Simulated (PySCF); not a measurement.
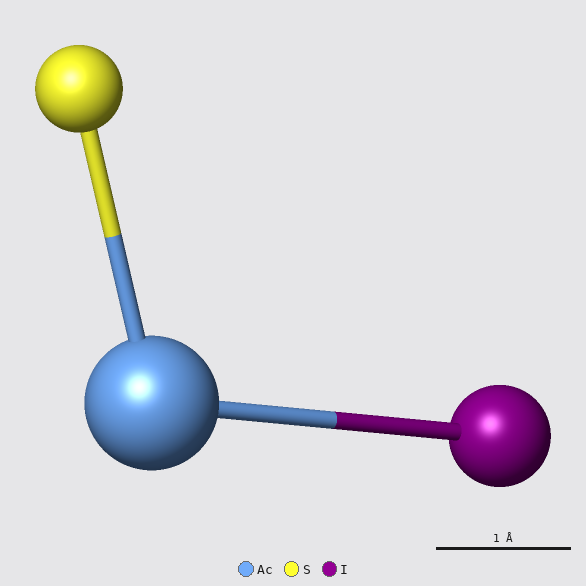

Every bond is drawn as one stick, whatever its order.

The species is neutral and a spin singlet. Computed geometry: PBE0/RSC97/def2-TZVP with core potentials optimisation.

What does the picture show?

The molecule is AcSI. The point group is Cs. Coordination: 1 Ac bent.

The parts below concern this one geometry. Atoms keep their numbers from picture to picture.

**Shape**

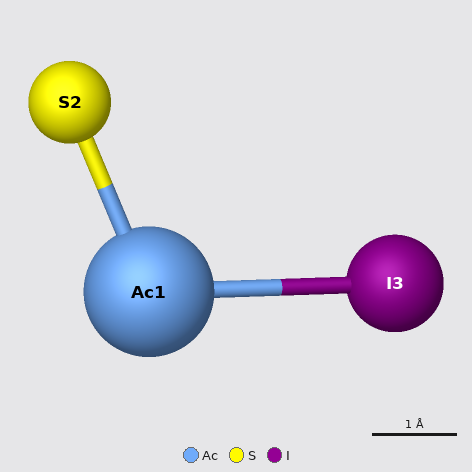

Which atoms are bonded, and how long are the bonds?

| bond | length (Å) |
| --- | --- |
| Ac1–S2 | 2.472 |
| Ac1–I3 | 3.069 |

**Charges**

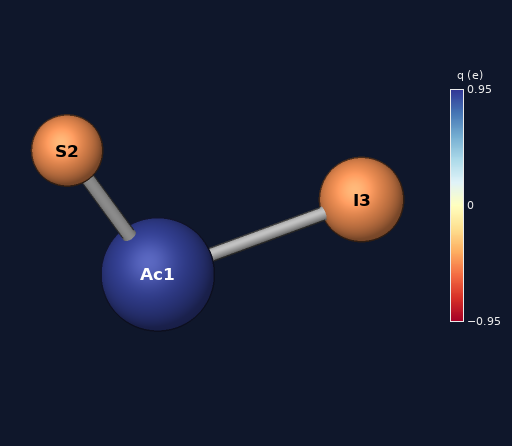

Atoms are coloured by their Mulliken charges. Method: RKS-based PBE0, Ac Stuttgart RSC 1997 with ECP60, S def2-TZVP, I def2-TZVP with ECP28; scalar-relativistic core potentials; density fitting (PySCF 2.14.0).

List the Mulliken charges.

| atom | value (e) |
| --- | --- |
| Ac1 | 0.91 |
| S2 | −0.45 |
| I3 | −0.45 |

**Electronic properties**

Properties computed with RKS-based PBE0, Ac Stuttgart RSC 1997 with ECP60, S def2-TZVP, I def2-TZVP with ECP28; scalar-relativistic core potentials; density fitting (PySCF 2.14.0).

> What is the ideal-gas entropy at 298 K (rigid rotor, harmonic)?

342.7 J/(mol K).

> What is the LUMO energy (Kohn–Sham orbital)?

−2.67 eV.

> Give the HOMO energy (Kohn–Sham orbital) at this level.

−6.08 eV.

> What is the dipole moment?

8.76 D.

**Vibrations**

Harmonic vibrations computed with RKS-based PBE0, Ac Stuttgart RSC 1997 with ECP60, S def2-TZVP, I def2-TZVP with ECP28; scalar-relativistic core potentials; density fitting (PySCF 2.14.0) at a stationary point of the same level.

> How many vibrational modes are there, and where do they lie?

3 modes: 57, 155, 425 cm⁻¹.

Mulliken values depend strongly on the basis set and can even reverse the polarity of a bond. The search tried a few shapes and spins; others may lie lower.

Timing: the PySCF run behind this (3 atoms in its input) needed 2.2 min (wall time) on 8 threads (processor not recorded).
